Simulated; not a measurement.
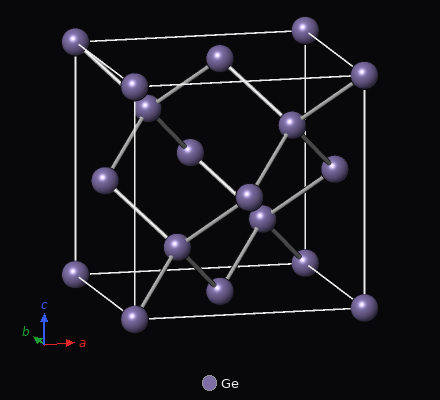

Ge (Fd-3m, No. 227): the input geometry of an electronic-structure calculation (not necessarily at equilibrium).

```
CELL_PARAMETERS angstrom
5.76080 0.00000 0.00000
0.00000 5.76080 0.00000
0.00000 0.00000 5.76080
ATOMIC_POSITIONS crystal
Ge 0.50000 0.00000 0.50000
Ge 0.25000 0.25000 0.25000
Ge 0.50000 0.50000 0.00000
Ge 0.25000 0.75000 0.75000
Ge 0.00000 0.00000 0.00000
Ge 0.75000 0.25000 0.75000
Ge 0.00000 0.50000 0.50000
Ge 0.75000 0.75000 0.25000
```

What will a projected-potential map along [210] show? Computed as the sum of neutral-atom potentials (tabulated electron scattering factors, B = 0.5 Å²) projected along the beam and smoothed by 0.25 Å; brighter is more positive. The display is stretched by a gamma of 0.7; percentages refer to the linear signal.

Answer. The columns repeat on a centred rectangular net of 1.29 × 2.88 Å (plane group c2mm). All columns are alike (Ge). The shortest distance between visible columns is 1.29 Å in projection. Along the beam the structure repeats every 12.88 Å (by the cell; the image doesn't show it).

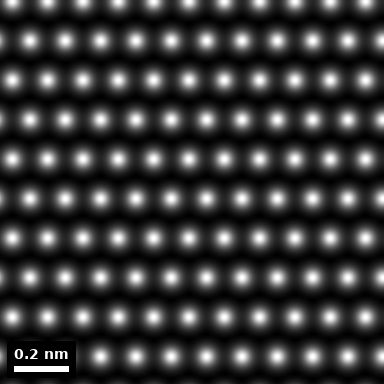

The simulated image.

What mean inner potential do neutral atoms give for this crystal?

Answer. About 15 V (the sum of the forward scattering factors over the cell volume; bonding usually lowers the true value).

A run of the PBE single point behind this (2 atoms in its input) took 22 s of wall time on 2 threads (processor not recorded). The program was a development build.
